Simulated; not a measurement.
**Frequency calculation of BHO₂**

- system: BHO₂, SMILES O=BO
- method: HF/3-21G, RHF

The geometry was optimised with HF/3-21G. Figures and captions count atoms from 1; the log counts them from 0 in places.

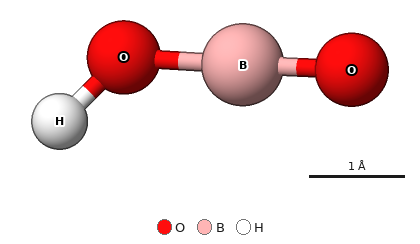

Fig. 1: The input geometry (ball-and-stick view, seen at a tilt). Bond lengths as drawn: B–O 1.21 to 1.33 Å and H–O 0.96 Å.

## The input
```yaml
crystal:
  periodic: [false, false, false]
  atoms:
    - symbol: O
      position_ang: [-1.579531, 0.530204, 0.453943]
    - symbol: B
      position_ang: [-0.445813, 0.138971, 0.259687]
    - symbol: O
      position_ang: [0.793846, -0.290566, 0.068777]
    - symbol: H
      position_ang: [1.231499, -0.378609, -0.782407]
basis:
  gaussian: {orbitals: 3-21G.json}
hamiltonian: {xc: hf}
phonons: {temperatures: {t_min: 298.15, t_max: 298.15, t_step: 1}}
```

Machine: 1 thread of Intel Xeon (Granite Rapids), 64 GiB of memory available, shared host.

Run as:
```bash
dft run molecule.yaml --threads 1 --pin off --max-ram 3480MiB --events-out events.jsonl --progress --plain --runs-dir runs
```

## Log
```
Functional definition: HF
  name "HF"
  exchange = exact_x
  correlation = 0
337 factors; integrals over basis functions are off by at most 1.3e-4 eV
mean field evaluation 1: about -4734.2148 eV, gradient 4.1e1 eV
mean field evaluation 2: about -4734.2164 eV, gradient 4.1e1 eV
mean field evaluation 4: about -4737.6329 eV, gradient 3.2e0 eV
mean field evaluation 8: about -4737.6698 eV, gradient 6.1e-5 eV
mean field -4737.66955716 eV, -174.1061449178 hartree, gradient 1.6e-5 eV, S^2 0.000000; 0 other end points of the search recorded, 0 dependent functions left out
the calculation of the forces begins
reference -4737.66955716 eV, -174.1061449178 hartree; 11, 11 occupied and 18, 18 virtual orbitals, 337 factors
these checks for a lower state are left out or cut short: stability, starts, cluster_reference, orbital_swaps, neighbouring_geometries, increment
337 factors; integrals over basis functions are off by at most 1.3e-4 eV
mean field evaluation 16: about -4737.6693 eV, gradient 2.2e-6 eV
mean field -4737.66927081 eV, -174.1061343947 hartree, gradient 8.6e-7 eV, S^2 0.000000; 0 other end points of the search recorded, 0 dependent functions left out
the calculation of the forces begins
reference -4737.66927081 eV, -174.1061343947 hartree; 11, 11 occupied and 18, 18 virtual orbitals, 337 factors
these checks for a lower state are left out or cut short: stability, starts, cluster_reference, orbital_swaps, neighbouring_geometries, increment
337 factors; integrals over basis functions are off by at most 1.3e-4 eV
mean field -4737.66926931 eV, -174.1061343394 hartree, gradient 8.6e-7 eV, S^2 0.000000; 0 other end points of the search recorded, 0 dependent functions left out
the calculation of the forces begins
reference -4737.66926931 eV, -174.1061343394 hartree; 11, 11 occupied and 18, 18 virtual orbitals, 337 factors
these checks for a lower state are left out or cut short: stability, starts, cluster_reference, orbital_swaps, neighbouring_geometries, increment
337 factors; integrals over basis functions are off by at most 1.3e-4 eV
mean field evaluation 32: about -4737.6695 eV, gradient 2.2e-6 eV
mean field -4737.66954600 eV, -174.1061445077 hartree, gradient 8.6e-7 eV, S^2 0.000000; 0 other end points of the search recorded, 0 dependent functions left out
the calculation of the forces begins
reference -4737.66954600 eV, -174.1061445077 hartree; 11, 11 occupied and 18, 18 virtual orbitals, 337 factors
these checks for a lower state are left out or cut short: stability, starts, cluster_reference, orbital_swaps, neighbouring_geometries, increment
337 factors; integrals over basis functions are off by at most 1.3e-4 eV
mean field -4737.66954721 eV, -174.1061445520 hartree, gradient 8.6e-7 eV, S^2 0.000000; 0 other end points of the search recorded, 0 dependent functions left out
the calculation of the forces begins
reference -4737.66954721 eV, -174.1061445520 hartree; 11, 11 occupied and 18, 18 virtual orbitals, 337 factors
these checks for a lower state are left out or cut short: stability, starts, cluster_reference, orbital_swaps, neighbouring_geometries, increment
337 factors; integrals over basis functions are off by at most 1.3e-4 eV
mean field -4737.66911036 eV, -174.1061284981 hartree, gradient 8.6e-7 eV, S^2 0.000000; 0 other end points of the search recorded, 0 dependent functions left out
the calculation of the forces begins
reference -4737.66911036 eV, -174.1061284981 hartree; 11, 11 occupied and 18, 18 virtual orbitals, 337 factors
these checks for a lower state are left out or cut short: stability, starts, cluster_reference, orbital_swaps, neighbouring_geometries, increment
337 factors; integrals over basis functions are off by at most 1.3e-4 eV
mean field -4737.66911039 eV, -174.1061284994 hartree, gradient 8.6e-7 eV, S^2 0.000000; 0 other end points of the search recorded, 0 dependent functions left out
the calculation of the forces begins
reference -4737.66911039 eV, -174.1061284994 hartree; 11, 11 occupied and 18, 18 virtual orbitals, 337 factors
these checks for a lower state are left out or cut short: stability, starts, cluster_reference, orbital_swaps, neighbouring_geometries, increment
337 factors; integrals over basis functions are off by at most 1.3e-4 eV
mean field evaluation 64: about -4737.6695 eV, gradient 8.6e-7 eV
mean field -4737.66952380 eV, -174.1061436919 hartree, gradient 8.6e-7 eV, S^2 0.000000; 0 other end points of the search recorded, 0 dependent functions left out
the calculation of the forces begins
reference -4737.66952380 eV, -174.1061436919 hartree; 11, 11 occupied and 18, 18 virtual orbitals, 337 factors
these checks for a lower state are left out or cut short: stability, starts, cluster_reference, orbital_swaps, neighbouring_geometries, increment
337 factors; integrals over basis functions are off by at most 1.3e-4 eV
mean field -4737.66952003 eV, -174.1061435534 hartree, gradient 8.6e-7 eV, S^2 0.000000; 0 other end points of the search recorded, 0 dependent functions left out
the calculation of the forces begins
reference -4737.66952003 eV, -174.1061435534 hartree; 11, 11 occupied and 18, 18 virtual orbitals, 337 factors
these checks for a lower state are left out or cut short: stability, starts, cluster_reference, orbital_swaps, neighbouring_geometries, increment
337 factors; integrals over basis functions are off by at most 1.3e-4 eV
mean field -4737.66935692 eV, -174.1061375590 hartree, gradient 8.6e-7 eV, S^2 0.000000; 0 other end points of the search recorded, 0 dependent functions left out
the calculation of the forces begins
reference -4737.66935692 eV, -174.1061375590 hartree; 11, 11 occupied and 18, 18 virtual orbitals, 337 factors
these checks for a lower state are left out or cut short: stability, starts, cluster_reference, orbital_swaps, neighbouring_geometries, increment
337 factors; integrals over basis functions are off by at most 1.3e-4 eV
mean field -4737.66935468 eV, -174.1061374769 hartree, gradient 8.6e-7 eV, S^2 0.000000; 0 other end points of the search recorded, 0 dependent functions left out
the calculation of the forces begins
reference -4737.66935468 eV, -174.1061374769 hartree; 11, 11 occupied and 18, 18 virtual orbitals, 337 factors
these checks for a lower state are left out or cut short: stability, starts, cluster_reference, orbital_swaps, neighbouring_geometries, increment
337 factors; integrals over basis functions are off by at most 1.3e-4 eV
mean field -4737.66948068 eV, -174.1061421074 hartree, gradient 8.6e-7 eV, S^2 0.000000; 0 other end points of the search recorded, 0 dependent functions left out
the calculation of the forces begins
reference -4737.66948068 eV, -174.1061421074 hartree; 11, 11 occupied and 18, 18 virtual orbitals, 337 factors
these checks for a lower state are left out or cut short: stability, starts, cluster_reference, orbital_swaps, neighbouring_geometries, increment
337 factors; integrals over basis functions are off by at most 1.3e-4 eV
mean field evaluation 96: about -4737.6666 eV, gradient 1.6e-1 eV
mean field -4737.66948021 eV, -174.1061420901 hartree, gradient 8.6e-7 eV, S^2 0.000000; 0 other end points of the search recorded, 0 dependent functions left out
the calculation of the forces begins
reference -4737.66948021 eV, -174.1061420901 hartree; 11, 11 occupied and 18, 18 virtual orbitals, 337 factors
these checks for a lower state are left out or cut short: stability, starts, cluster_reference, orbital_swaps, neighbouring_geometries, increment
337 factors; integrals over basis functions are off by at most 1.3e-4 eV
mean field -4737.66950745 eV, -174.1061430909 hartree, gradient 8.6e-7 eV, S^2 0.000000; 0 other end points of the search recorded, 0 dependent functions left out
the calculation of the forces begins
reference -4737.66950745 eV, -174.1061430909 hartree; 11, 11 occupied and 18, 18 virtual orbitals, 337 factors
these checks for a lower state are left out or cut short: stability, starts, cluster_reference, orbital_swaps, neighbouring_geometries, increment
337 factors; integrals over basis functions are off by at most 1.3e-4 eV
mean field -4737.66951100 eV, -174.1061432217 hartree, gradient 8.6e-7 eV, S^2 0.000000; 0 other end points of the search recorded, 0 dependent functions left out
the calculation of the forces begins
reference -4737.66951100 eV, -174.1061432217 hartree; 11, 11 occupied and 18, 18 virtual orbitals, 337 factors
these checks for a lower state are left out or cut short: stability, starts, cluster_reference, orbital_swaps, neighbouring_geometries, increment
337 factors; integrals over basis functions are off by at most 1.3e-4 eV
mean field -4737.66948973 eV, -174.1061424399 hartree, gradient 8.6e-7 eV, S^2 0.000000; 0 other end points of the search recorded, 0 dependent functions left out
the calculation of the forces begins
reference -4737.66948973 eV, -174.1061424399 hartree; 11, 11 occupied and 18, 18 virtual orbitals, 337 factors
these checks for a lower state are left out or cut short: stability, starts, cluster_reference, orbital_swaps, neighbouring_geometries, increment
337 factors; integrals over basis functions are off by at most 1.3e-4 eV
mean field evaluation 128: about -4737.6695 eV, gradient 2.8e-2 eV
mean field -4737.66949276 eV, -174.1061425514 hartree, gradient 8.6e-7 eV, S^2 0.000000; 0 other end points of the search recorded, 0 dependent functions left out
the calculation of the forces begins
reference -4737.66949276 eV, -174.1061425514 hartree; 11, 11 occupied and 18, 18 virtual orbitals, 337 factors
Total energy: -4737.66955716 eV, -174.1061449178 hartree
Atom 0 at    -1.579531     0.530204     0.453943 Å, force     0.000792    -0.000315     0.000373 eV/Å
Atom 1 at    -0.445813     0.138971     0.259687 Å, force    -0.000225     0.000168    -0.001080 eV/Å
Atom 2 at     0.793846    -0.290566     0.068777 Å, force     0.000108    -0.000024    -0.000187 eV/Å
Atom 3 at     1.231499    -0.378609    -0.782407 Å, force    -0.000676     0.000170     0.000894 eV/Å
Dipole moment:     0.687898    -0.205057    -0.516264 e Å
Vibrations: 460.86 510.07 883.43 1088.36 2251.23 3972.63 cm⁻¹, zero-point energy 0.568255 eV
```

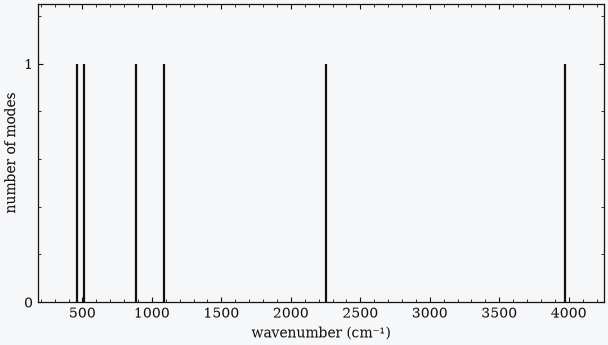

Fig. 2: Harmonic vibrational wavenumbers from the force constants; neighbouring modes closer than 16 cm⁻¹ are counted in one stick. 6 modes from 461 to 3973 cm⁻¹, none imaginary.

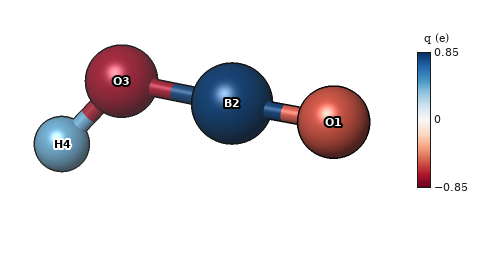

Fig. 3: Mulliken charges, as the colour of each atom (ball-and-stick view, seen at a tilt; atoms are numbered from 1 in the order of the input). By element: O −0.74 to −0.53, B +0.81 and H +0.45 e.

## Key numbers

- outcome: converged
- total energy: −174.106145 hartree
- basis functions: 29
- largest force: 0.001 eV/Å
- zero-point energy: 0.020883 hartree
- dipole moment: 4.25 D
- wavenumbers, lowest and highest: 461 and 3973 cm⁻¹
- wall time: 1.2 s
- peak memory: 0.1 GiB
